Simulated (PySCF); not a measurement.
# C₃H₉NSi: core binding energies at several levels of theory, part 2 of 4

PySCF 2.14.0. Atoms count from 0.

### 5 X-ray photoelectron lines: PBE0, X2C

Job settings and geometry (Å):

```
{"job": {"kind": "xps", "xc": "PBE0"}, "charge": 0, "multiplicity": 1}
C     -2.674918     0.164755     0.131701
C     -1.493093     0.470363    -0.404282
C     -0.307414    -0.445547    -0.436554
N      0.855731     0.169081     0.164272
Si     2.486805    -0.062219    -0.365034
H     -2.855329    -0.813195     0.591189
H     -3.507752     0.872824     0.127555
H     -1.328291     1.460906    -0.846149
H     -0.063842    -0.673716    -1.490942
H     -0.579382    -1.414091     0.029641
H      0.694739     0.492044     1.112192
H      3.089247    -1.406573    -0.064935
H      3.330110     0.969207     0.310231
H      2.528060     0.106199    -1.850900
```

Level: delta-SCF UKS PBE0, pcX-2 on the ionised atom, pcseg-1 elsewhere, spin-free X2C.

Output:

```text
ground state, core basis on atom 0 (C), 150 functions
  cycle   1  E = -464.18488570  |g| = 3.61e-01
  cycle   2  E = -464.17393849  |g| = 4.28e-01
  cycle   3  E = -464.21657128  |g| = 5.65e-02
  cycle   4  E = -464.21714252  |g| = 2.61e-02
  cycle   5  E = -464.21730599  |g| = 4.57e-03
  cycle   6  E = -464.21730842  |g| = 2.63e-03
  cycle   7  E = -464.21731092  |g| = 3.15e-04
  E(ground) = -464.21695374 Eh
hole in C 1s of atom 0
  cycle   1  E = -452.99687118  |g| = 1.51e+00
  cycle   2  E = -451.60018437  |g| = 1.95e+00
  cycle   3  E = -453.32911751  |g| = 6.80e-01
  cycle   4  E = -453.53088953  |g| = 2.69e-01
  cycle   5  E = -453.56210806  |g| = 9.07e-02
  cycle   6  E = -453.56555353  |g| = 1.45e-02
  cycle   7  E = -453.56567194  |g| = 6.13e-03
  cycle   8  E = -453.56570653  |g| = 2.32e-03
  cycle   9  E = -453.56572030  |g| = 1.25e-03
  cycle  10  E = -453.56572599  |g| = 5.86e-04
  cycle  11  E = -453.56572616  |g| = 2.01e-04
  E(ion) = -453.56541136 Eh   <S^2> = 0.7774   hole on atom = 1.000   binding energy = 289.843 eV
ground state, core basis on atom 1 (C), 150 functions
  cycle   1  E = -464.21841688  |g| = 5.95e-02
  cycle   2  E = -464.21828138  |g| = 2.90e-02
  cycle   3  E = -464.21824287  |g| = 3.14e-02
  cycle   4  E = -464.21849307  |g| = 1.51e-03
  cycle   5  E = -464.21849443  |g| = 2.52e-04
  E(ground) = -464.21799277 Eh
hole in C 1s of atom 1
  cycle   1  E = -452.99075836  |g| = 1.52e+00
  cycle   2  E = -451.27168012  |g| = 2.07e+00
  cycle   3  E = -453.36644621  |g| = 5.55e-01
  cycle   4  E = -453.50128603  |g| = 3.42e-01
  cycle   5  E = -453.55212653  |g| = 9.47e-02
  cycle   6  E = -453.55655125  |g| = 1.82e-02
  cycle   7  E = -453.55676879  |g| = 7.32e-03
  cycle   8  E = -453.55684645  |g| = 3.92e-03
  cycle   9  E = -453.55690378  |g| = 2.64e-03
  cycle  10  E = -453.55693210  |g| = 1.48e-03
  cycle  11  E = -453.55693634  |g| = 5.40e-04
  cycle  12  E = -453.55693594  |g| = 9.83e-05
  E(ion) = -453.55654838 Eh   <S^2> = 0.7918   hole on atom = 1.000   binding energy = 290.113 eV
ground state, core basis on atom 2 (C), 150 functions
  cycle   1  E = -464.21720720  |g| = 5.91e-02
  cycle   2  E = -464.21719658  |g| = 1.82e-02
  cycle   3  E = -464.21721086  |g| = 1.62e-02
  cycle   4  E = -464.21727035  |g| = 1.98e-03
  cycle   5  E = -464.21727268  |g| = 2.25e-04
  E(ground) = -464.21679145 Eh
hole in C 1s of atom 2
  cycle   1  E = -452.96006475  |g| = 1.52e+00
  cycle   2  E = -452.41088626  |g| = 1.74e+00
  cycle   3  E = -453.46664105  |g| = 3.25e-01
  cycle   4  E = -453.49550868  |g| = 1.93e-01
  cycle   5  E = -453.51439820  |g| = 3.66e-02
  cycle   6  E = -453.51502021  |g| = 8.18e-03
  cycle   7  E = -453.51505770  |g| = 2.69e-03
  cycle   8  E = -453.51506369  |g| = 1.50e-03
  cycle   9  E = -453.51506498  |g| = 6.78e-04
  cycle  10  E = -453.51506587  |g| = 2.14e-04
  E(ion) = -453.51463875 Eh   <S^2> = 0.7637   hole on atom = 1.000   binding energy = 291.220 eV
ground state, core basis on atom 3 (N), 150 functions
  cycle   1  E = -464.22984474  |g| = 7.40e-02
  cycle   2  E = -464.22978406  |g| = 2.75e-02
  cycle   3  E = -464.22977454  |g| = 2.87e-02
  cycle   4  E = -464.22994171  |g| = 2.23e-03
  cycle   5  E = -464.22994229  |g| = 2.28e-04
  E(ground) = -464.22958320 Eh
hole in N 1s of atom 3
  cycle   1  E = -448.68148829  |g| = 1.88e+00
  cycle   2  E = -448.15553047  |g| = 1.99e+00
  cycle   3  E = -449.34374677  |g| = 3.35e-01
  cycle   4  E = -449.37443028  |g| = 1.63e-01
  cycle   5  E = -449.38756070  |g| = 5.12e-02
  cycle   6  E = -449.38876963  |g| = 1.24e-02
  cycle   7  E = -449.38884866  |g| = 2.06e-03
  cycle   8  E = -449.38885126  |g| = 7.82e-04
  cycle   9  E = -449.38885223  |g| = 3.83e-04
  E(ion) = -449.38841022 Eh   <S^2> = 0.7609   hole on atom = 1.000   binding energy = 403.849 eV
ground state, core basis on atom 4 (Si), 161 functions
  cycle   1  E = -464.28582635  |g| = 2.10e-01
  cycle   2  E = -464.28583322  |g| = 3.88e-02
  cycle   3  E = -464.28572592  |g| = 4.07e-02
  cycle   4  E = -464.28605159  |g| = 7.79e-03
  cycle   5  E = -464.28606273  |g| = 1.20e-03
  cycle   6  E = -464.28606379  |g| = 2.40e-04
  E(ground) = -464.28570476 Eh
hole in Si 1s of atom 4
  cycle   1  E = -395.42899920  |g| = 4.38e+00
  cycle   2  E = -395.50668325  |g| = 2.03e+00
  cycle   3  E = -396.18333614  |g| = 7.26e-01
  cycle   4  E = -396.48207378  |g| = 1.77e-01
  cycle   5  E = -396.49853465  |g| = 5.56e-02
  cycle   6  E = -396.50007123  |g| = 1.67e-02
  cycle   7  E = -396.50018661  |g| = 8.46e-03
  cycle   8  E = -396.50022521  |g| = 1.27e-03
  cycle   9  E = -396.50022625  |g| = 5.23e-04
  cycle  10  E = -396.50022644  |g| = 2.19e-04
  E(ion) = -396.49986087 Eh   <S^2> = 0.7518   hole on atom = 1.000   binding energy = 1844.547 eV
hole in Si 2p of atom 4
  cycle   1  E = -460.04155954  |g| = 1.22e+00
  cycle   2  E = -460.05408089  |g| = 9.34e-01
  cycle   3  E = -460.34134951  |g| = 1.99e-01
  cycle   4  E = -460.36179683  |g| = 7.44e-02
  cycle   5  E = -460.36396401  |g| = 3.36e-02
  cycle   6  E = -460.36447446  |g| = 8.40e-03
  cycle   7  E = -460.36450977  |g| = 1.84e-03
  cycle   8  E = -460.36451149  |g| = 1.10e-03
  cycle   9  E = -460.36451221  |g| = 2.38e-04
  E(ion) = -460.36416326 Eh   <S^2> = 0.7526   hole on atom = 1.002   binding energy = 106.711 eV
  2p3/2 = 106.520 eV   2p1/2 = 107.137 eV
```

Wall time 33 s (1 thread of Arm Neoverse V2, shared host); peak memory 0.6 GiB.

Binding energies by hole, beside the orbital energy of the ground state; the difference holds orbital relaxation and, for a density functional, its self-interaction error:

| hole | stands for | environment | ΔSCF (eV; 2p as the shell's mean) | −ε (eV) | ⟨S²⟩ |
| --- | --- | --- | --- | --- | --- |
| C1s on C0 | C0 | terminal =CH2 carbon | 289.84 | 278.3 | 0.777 |
| C1s on C1 | C1 | alkene CH | 290.11 | 278.5 | 0.792 |
| C1s on C2 | C2 | allylic sp3 CH2 bonded to N | 291.22 | 279.3 | 0.764 |
| N1s on N3 | N3 | nitrogen bonded to C, Si, H | 403.85 | 391.2 | 0.761 |
| Si1s on Si4 | Si4 | silicon bonded to N, 3 H | 1844.55 | 1806.7 | 0.752 |
| Si2p on Si4 | Si4 | silicon bonded to N, 3 H | 106.73 | 99.5 | 0.753 |

With the spin-orbit splitting: Si4 2p3/2 106.52, 2p1/2 107.14 eV. The table gives each 2p level as the mean over the whole 2p shell (two parts 2p3/2, one part 2p1/2), which differs a little from the single hole in the log.

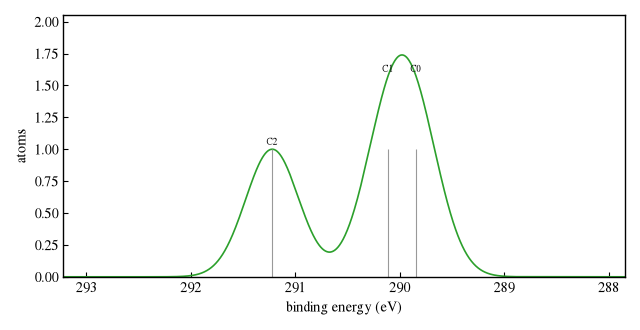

The C1s photoelectron lines, weighted by the number of atoms. Lines are broadened to a width of 0.60 eV (Gaussian).

### 6 Core-electron binding energies: PBE, X2C

Settings changed since step 5:

```diff
@@ -1,2 +1,2 @@
-{"job": {"kind": "xps", "xc": "PBE0"}, "charge": 0, "multiplicity": 1}
+{"job": {"kind": "xps", "xc": "PBE"}, "charge": 0, "multiplicity": 1}
 C     -2.674918     0.164755     0.131701
```

With the program's defaults for keys left out, this is: delta-SCF UKS PBE, pcX-2 on the ionised atom, pcseg-1 elsewhere, spin-free X2C.

Output:

```text
ground state, core basis on atom 0 (C), 150 functions
  cycle   1  E = -464.10064261  |g| = 5.09e-01
  cycle   2  E = -463.97932595  |g| = 8.65e-01
  cycle   3  E = -464.16455265  |g| = 1.31e-01
  cycle   4  E = -464.16821813  |g| = 5.30e-02
  cycle   5  E = -464.16881617  |g| = 2.07e-02
  cycle   6  E = -464.16891650  |g| = 8.14e-03
  cycle   7  E = -464.16893606  |g| = 9.10e-04
  cycle   8  E = -464.16893565  |g| = 1.84e-04
  E(ground) = -464.16844728 Eh
hole in C 1s of atom 0
  cycle   1  E = -452.96204088  |g| = 1.52e+00
  cycle   2  E = -450.89683758  |g| = 2.30e+00
  cycle   3  E = -453.19937502  |g| = 8.01e-01
  cycle   4  E = -453.43461576  |g| = 4.63e-01
  cycle   5  E = -453.52309538  |g| = 1.40e-01
  cycle   6  E = -453.53154391  |g| = 3.61e-02
  cycle   7  E = -453.53240258  |g| = 7.48e-03
  cycle   8  E = -453.53242023  |g| = 4.64e-03
  cycle   9  E = -453.53243152  |g| = 1.36e-03
  cycle  10  E = -453.53243247  |g| = 5.19e-04
  cycle  11  E = -453.53243265  |g| = 1.76e-04
  E(ion) = -453.53198640 Eh   <S^2> = 0.7701   hole on atom = 1.000   binding energy = 289.433 eV
ground state, core basis on atom 1 (C), 150 functions
  cycle   1  E = -464.16970415  |g| = 7.43e-02
  cycle   2  E = -464.16904389  |g| = 5.45e-02
  cycle   3  E = -464.16857544  |g| = 6.81e-02
  cycle   4  E = -464.16981806  |g| = 6.96e-03
  cycle   5  E = -464.16982952  |g| = 9.03e-04
  cycle   6  E = -464.16983090  |g| = 3.31e-04
  E(ground) = -464.16914391 Eh
hole in C 1s of atom 1
  cycle   1  E = -452.95568591  |g| = 1.53e+00
  cycle   2  E = -450.34326761  |g| = 2.46e+00
  cycle   3  E = -453.23047154  |g| = 6.68e-01
  cycle   4  E = -453.10768261  |g| = 8.51e-01
  cycle   5  E = -453.49645380  |g| = 2.17e-01
  cycle   6  E = -453.51449732  |g| = 1.16e-01
  cycle   7  E = -453.52160604  |g| = 4.08e-02
  cycle   8  E = -453.52259806  |g| = 1.04e-02
  cycle   9  E = -453.52265395  |g| = 3.33e-03
  cycle  10  E = -453.52266099  |g| = 1.25e-03
  cycle  11  E = -453.52266259  |g| = 4.87e-04
  E(ion) = -453.52211897 Eh   <S^2> = 0.7726   hole on atom = 1.000   binding energy = 289.720 eV
ground state, core basis on atom 2 (C), 150 functions
  cycle   1  E = -464.16860555  |g| = 7.32e-02
  cycle   2  E = -464.16850284  |g| = 2.75e-02
  cycle   3  E = -464.16841445  |g| = 3.31e-02
  cycle   4  E = -464.16866634  |g| = 6.83e-03
  cycle   5  E = -464.16867936  |g| = 8.40e-04
  cycle   6  E = -464.16868005  |g| = 4.09e-04
  E(ground) = -464.16802666 Eh
hole in C 1s of atom 2
  cycle   1  E = -452.92474024  |g| = 1.53e+00
  cycle   2  E = -451.25023331  |g| = 2.40e+00
  cycle   3  E = -453.34544034  |g| = 5.09e-01
  cycle   4  E = -453.33698791  |g| = 5.11e-01
  cycle   5  E = -453.47699570  |g| = 9.53e-02
  cycle   6  E = -453.48105037  |g| = 3.38e-02
  cycle   7  E = -453.48153655  |g| = 1.05e-02
  cycle   8  E = -453.48158403  |g| = 2.70e-03
  cycle   9  E = -453.48158917  |g| = 7.11e-04
  cycle  10  E = -453.48158838  |g| = 2.31e-04
  E(ion) = -453.48100592 Eh   <S^2> = 0.7609   hole on atom = 1.000   binding energy = 290.809 eV
ground state, core basis on atom 3 (N), 150 functions
  cycle   1  E = -464.18096088  |g| = 9.17e-02
  cycle   2  E = -464.18068262  |g| = 4.31e-02
  cycle   3  E = -464.18035562  |g| = 5.88e-02
  cycle   4  E = -464.18106513  |g| = 4.62e-03
  cycle   5  E = -464.18107408  |g| = 6.24e-04
  cycle   6  E = -464.18107311  |g| = 2.34e-04
  E(ground) = -464.18058723 Eh
hole in N 1s of atom 3
  cycle   1  E = -448.64239936  |g| = 1.89e+00
  cycle   2  E = -447.17510069  |g| = 2.54e+00
  cycle   3  E = -449.19958456  |g| = 5.59e-01
  cycle   4  E = -449.22819634  |g| = 4.55e-01
  cycle   5  E = -449.33600719  |g| = 1.70e-01
  cycle   6  E = -449.35001895  |g| = 4.83e-02
  cycle   7  E = -449.35114997  |g| = 7.41e-03
  cycle   8  E = -449.35117217  |g| = 2.36e-03
  cycle   9  E = -449.35117456  |g| = 5.11e-04
  cycle  10  E = -449.35117563  |g| = 1.44e-04
  E(ion) = -449.35057874 Eh   <S^2> = 0.7588   hole on atom = 1.000   binding energy = 403.545 eV
ground state, core basis on atom 4 (Si), 161 functions
  cycle   1  E = -464.23781069  |g| = 2.68e-01
  cycle   2  E = -464.23768929  |g| = 5.59e-02
  cycle   3  E = -464.23711014  |g| = 6.98e-02
  cycle   4  E = -464.23800895  |g| = 2.22e-02
  cycle   5  E = -464.23811628  |g| = 5.13e-03
  cycle   6  E = -464.23812489  |g| = 1.18e-03
  cycle   7  E = -464.23812406  |g| = 1.94e-04
  E(ground) = -464.23764944 Eh
hole in Si 1s of atom 4
  cycle   1  E = -395.41401649  |g| = 4.42e+00
  cycle   2  E = -393.65510830  |g| = 2.71e+00
  cycle   3  E = -387.83081290  |g| = 2.89e+00
  cycle   4  E = -396.37715221  |g| = 4.50e-01
  cycle   5  E = -396.43512338  |g| = 3.32e-01
  cycle   6  E = -396.48569592  |g| = 1.30e-01
  cycle   7  E = -396.49386555  |g| = 4.91e-02
  cycle   8  E = -396.49509374  |g| = 1.57e-02
  cycle   9  E = -396.49518881  |g| = 1.03e-02
  cycle  10  E = -396.49524014  |g| = 9.43e-04
  cycle  11  E = -396.49524134  |g| = 3.95e-04
  E(ion) = -396.49476068 Eh   <S^2> = 0.7514   hole on atom = 1.000   binding energy = 1843.378 eV
hole in Si 2p of atom 4
  cycle   1  E = -460.00245296  |g| = 1.23e+00
  cycle   2  E = -458.27028284  |g| = 1.74e+00
  cycle   3  E = -459.49853396  |g| = 1.15e+00
  cycle   4  E = -460.27037179  |g| = 3.09e-01
  cycle   5  E = -460.27635749  |g| = 3.32e-01
  cycle   6  E = -460.32711735  |g| = 6.10e-02
  cycle   7  E = -460.32765203  |g| = 5.27e-02
  cycle   8  E = -460.32905479  |g| = 1.66e-02
  cycle   9  E = -460.32921238  |g| = 1.79e-03
  cycle  10  E = -460.32921419  |g| = 6.30e-04
  cycle  11  E = -460.32921432  |g| = 1.86e-04
  E(ion) = -460.32875367 Eh   <S^2> = 0.7517   hole on atom = 1.002   binding energy = 106.366 eV
  2p3/2 = 106.176 eV   2p1/2 = 106.800 eV
```

Run time: 18 s. Hardware: 1 thread of Arm Neoverse V2, shared host; peak memory 0.55 GiB.

Binding energies by hole, beside the orbital energy of the ground state; the difference holds orbital relaxation and, for a density functional, its self-interaction error:

| hole | stands for | environment | ΔSCF (eV; 2p as the shell's mean) | −ε (eV) | ⟨S²⟩ |
| --- | --- | --- | --- | --- | --- |
| C1s on C0 | C0 | terminal =CH2 carbon | 289.43 | 269.1 | 0.770 |
| C1s on C1 | C1 | alkene CH | 289.72 | 269.3 | 0.773 |
| C1s on C2 | C2 | allylic sp3 CH2 bonded to N | 290.81 | 270.1 | 0.761 |
| N1s on N3 | N3 | nitrogen bonded to C, Si, H | 403.55 | 380.4 | 0.759 |
| Si1s on Si4 | Si4 | silicon bonded to N, 3 H | 1843.38 | 1783.5 | 0.751 |
| Si2p on Si4 | Si4 | silicon bonded to N, 3 H | 106.38 | 94.0 | 0.752 |

With the spin-orbit splitting: Si4 2p3/2 106.18, 2p1/2 106.80 eV. The table gives each 2p level as the mean over the whole 2p shell (two parts 2p3/2, one part 2p1/2), which differs a little from the single hole in the log.

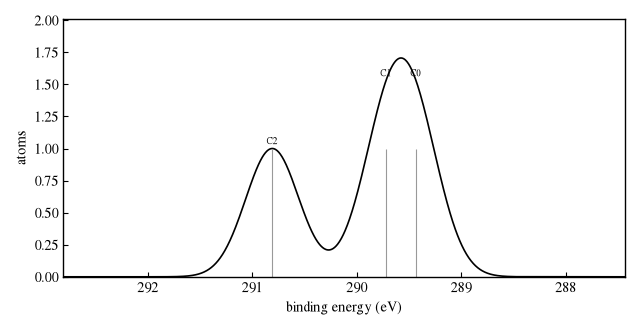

The C1s photoelectron lines, weighted by the number of atoms. Lines are broadened to a width of 0.60 eV (Gaussian).

### 7 X-ray photoelectron lines: HF, X2C

Settings changed since step 6:

```diff
@@ -1,2 +1,2 @@
-{"job": {"kind": "xps", "xc": "PBE"}, "charge": 0, "multiplicity": 1}
+{"job": {"kind": "xps", "xc": "HF"}, "charge": 0, "multiplicity": 1}
 C     -2.674918     0.164755     0.131701
```

Method: delta-SCF UKS HF, pcX-2 on the ionised atom, pcseg-1 elsewhere, spin-free X2C.

Output:

```text
ground state, core basis on atom 0 (C), 150 functions
  cycle   1  E = -462.72633659  |g| = 3.94e-01
  cycle   2  E = -462.78231909  |g| = 1.22e-01
  cycle   3  E = -462.78699093  |g| = 5.27e-02
  cycle   4  E = -462.78780404  |g| = 8.14e-03
  cycle   5  E = -462.78782479  |g| = 2.21e-03
  cycle   6  E = -462.78782675  |g| = 5.41e-04
  cycle   7  E = -462.78782692  |g| = 1.45e-04
  E(ground) = -462.78782692 Eh
hole in C 1s of atom 0
  cycle   1  E = -451.55390726  |g| = 1.49e+00
  cycle   2  E = -451.88667686  |g| = 8.42e-01
  cycle   3  E = -452.11813875  |g| = 1.20e-01
  cycle   4  E = -452.12551782  |g| = 3.70e-02
  cycle   5  E = -452.12671337  |g| = 2.10e-02
  cycle   6  E = -452.12795039  |g| = 1.31e-02
  cycle   7  E = -452.12863165  |g| = 9.54e-03
  cycle   8  E = -452.12908213  |g| = 6.84e-03
  cycle   9  E = -452.12939983  |g| = 2.69e-03
  cycle  10  E = -452.12944446  |g| = 9.54e-04
  cycle  11  E = -452.12944720  |g| = 4.38e-04
  E(ion) = -452.12944720 Eh   <S^2> = 0.8799   hole on atom = 1.000   binding energy = 290.029 eV
ground state, core basis on atom 1 (C), 150 functions
  cycle   1  E = -462.78973874  |g| = 2.69e-02
  cycle   2  E = -462.78981286  |g| = 5.65e-03
  cycle   3  E = -462.78981936  |g| = 3.28e-03
  cycle   4  E = -462.78982188  |g| = 3.43e-04
  E(ground) = -462.78982188 Eh
hole in C 1s of atom 1
  cycle   1  E = -451.54953804  |g| = 1.50e+00
  cycle   2  E = -451.84814555  |g| = 8.93e-01
  cycle   3  E = -452.11112709  |g| = 1.35e-01
  cycle   4  E = -452.12006889  |g| = 3.78e-02
  cycle   5  E = -452.12142570  |g| = 2.30e-02
  cycle   6  E = -452.12301562  |g| = 1.76e-02
  cycle   7  E = -452.12451936  |g| = 1.46e-02
  cycle   8  E = -452.12605121  |g| = 1.12e-02
  cycle   9  E = -452.12728891  |g| = 4.07e-03
  cycle  10  E = -452.12735117  |g| = 1.55e-03
  cycle  11  E = -452.12736125  |g| = 5.51e-04
  cycle  12  E = -452.12736156  |g| = 2.15e-04
  E(ion) = -452.12736156 Eh   <S^2> = 1.0201   hole on atom = 1.000   binding energy = 290.140 eV
ground state, core basis on atom 2 (C), 150 functions
  cycle   1  E = -462.78826049  |g| = 2.75e-02
  cycle   2  E = -462.78834530  |g| = 5.25e-03
  cycle   3  E = -462.78835189  |g| = 2.22e-03
  cycle   4  E = -462.78835316  |g| = 4.07e-04
  E(ground) = -462.78835316 Eh
hole in C 1s of atom 2
  cycle   1  E = -451.51669834  |g| = 1.50e+00
  cycle   2  E = -451.85097816  |g| = 8.01e-01
  cycle   3  E = -452.06383916  |g| = 1.23e-01
  cycle   4  E = -452.07042958  |g| = 2.95e-02
  cycle   5  E = -452.07111003  |g| = 1.69e-02
  cycle   6  E = -452.07158687  |g| = 1.01e-02
  cycle   7  E = -452.07185886  |g| = 3.95e-03
  cycle   8  E = -452.07190398  |g| = 2.14e-03
  cycle   9  E = -452.07192024  |g| = 1.88e-03
  cycle  10  E = -452.07193548  |g| = 1.81e-03
  cycle  11  E = -452.07196036  |g| = 1.75e-03
  cycle  12  E = -452.07202799  |g| = 1.57e-03
  cycle  13  E = -452.07216009  |g| = 1.02e-03
  cycle  14  E = -452.07217897  |g| = 4.60e-04
  E(ion) = -452.07217897 Eh   <S^2> = 0.8288   hole on atom = 1.000   binding energy = 291.602 eV
ground state, core basis on atom 3 (N), 150 functions
  cycle   1  E = -462.80216198  |g| = 3.31e-02
  cycle   2  E = -462.80227678  |g| = 6.83e-03
  cycle   3  E = -462.80228531  |g| = 3.40e-03
  cycle   4  E = -462.80228784  |g| = 4.20e-04
  E(ground) = -462.80228784 Eh
hole in N 1s of atom 3
  cycle   1  E = -447.25562328  |g| = 1.85e+00
  cycle   2  E = -447.66289481  |g| = 1.04e+00
  cycle   3  E = -447.95530516  |g| = 1.15e-01
  cycle   4  E = -447.96005050  |g| = 2.23e-02
  cycle   5  E = -447.96055477  |g| = 1.24e-02
  cycle   6  E = -447.96078076  |g| = 5.63e-03
  cycle   7  E = -447.96083362  |g| = 2.08e-03
  cycle   8  E = -447.96084083  |g| = 1.12e-03
  cycle   9  E = -447.96084440  |g| = 9.02e-04
  cycle  10  E = -447.96084793  |g| = 8.34e-04
  cycle  11  E = -447.96085266  |g| = 7.96e-04
  cycle  12  E = -447.96086567  |g| = 6.95e-04
  cycle  13  E = -447.96088705  |g| = 4.70e-04
  cycle  14  E = -447.96089910  |g| = 1.95e-04
  E(ion) = -447.96089910 Eh   <S^2> = 0.7876   hole on atom = 1.000   binding energy = 403.855 eV
ground state, core basis on atom 4 (Si), 161 functions
  cycle   1  E = -462.85874533  |g| = 7.48e-02
  cycle   2  E = -462.85899563  |g| = 1.24e-02
  cycle   3  E = -462.85901815  |g| = 6.27e-03
  cycle   4  E = -462.85902676  |g| = 8.63e-04
  cycle   5  E = -462.85902709  |g| = 2.43e-04
  E(ground) = -462.85902709 Eh
hole in Si 1s of atom 4
  cycle   1  E = -393.91445528  |g| = 4.32e+00
  cycle   2  E = -394.86134619  |g| = 9.96e-01
  cycle   3  E = -394.95413433  |g| = 8.75e-02
  cycle   4  E = -394.95616694  |g| = 2.77e-02
  cycle   5  E = -394.95653674  |g| = 7.77e-03
  cycle   6  E = -394.95658718  |g| = 3.09e-03
  cycle   7  E = -394.95660418  |g| = 1.66e-03
  cycle   8  E = -394.95661098  |g| = 6.96e-04
  cycle   9  E = -394.95661220  |g| = 3.21e-04
  E(ion) = -394.95661220 Eh   <S^2> = 0.7544   hole on atom = 1.000   binding energy = 1847.719 eV
hole in Si 2p of atom 4
  cycle   1  E = -458.62886077  |g| = 1.20e+00
  cycle   2  E = -458.91544538  |g| = 3.87e-01
  cycle   3  E = -458.94147042  |g| = 3.43e-02
  cycle   4  E = -458.94205409  |g| = 1.62e-02
  cycle   5  E = -458.94224043  |g| = 7.04e-03
  cycle   6  E = -458.94230976  |g| = 3.53e-03
  cycle   7  E = -458.94233842  |g| = 1.54e-03
  cycle   8  E = -458.94234433  |g| = 5.64e-04
  cycle   9  E = -458.94234499  |g| = 2.15e-04
  E(ion) = -458.94234499 Eh   <S^2> = 0.7595   hole on atom = 1.002   binding energy = 106.578 eV
  2p3/2 = 106.391 eV   2p1/2 = 106.986 eV
```

Run time: 20 s. Hardware: 1 thread of Arm Neoverse V2, shared host; peak memory 0.51 GiB.

Binding energies by hole, beside the orbital energy of the ground state; the difference holds orbital relaxation and, for a density functional, its self-interaction error:

| hole | stands for | environment | ΔSCF (eV; 2p as the shell's mean) | −ε (eV) | ⟨S²⟩ |
| --- | --- | --- | --- | --- | --- |
| C1s on C0 | C0 | terminal =CH2 carbon | 290.03 (doubtful) | 305.7 | 0.880 |
| C1s on C1 | C1 | alkene CH | 290.14 (doubtful) | 305.9 | 1.020 |
| C1s on C2 | C2 | allylic sp3 CH2 bonded to N | 291.60 | 306.7 | 0.829 |
| N1s on N3 | N3 | nitrogen bonded to C, Si, H | 403.85 | 423.0 | 0.788 |
| Si1s on Si4 | Si4 | silicon bonded to N, 3 H | 1847.72 | 1876.1 | 0.754 |
| Si2p on Si4 | Si4 | silicon bonded to N, 3 H | 106.59 | 115.1 | 0.759 |

Doubtful: the ion did not converge, its hole moved, or its ⟨S²⟩ is well above 0.75.

With the spin-orbit splitting: Si4 2p3/2 106.39, 2p1/2 106.99 eV. The table gives each 2p level as the mean over the whole 2p shell (two parts 2p3/2, one part 2p1/2), which differs a little from the single hole in the log.

(Part 2 of 4 ends here.)
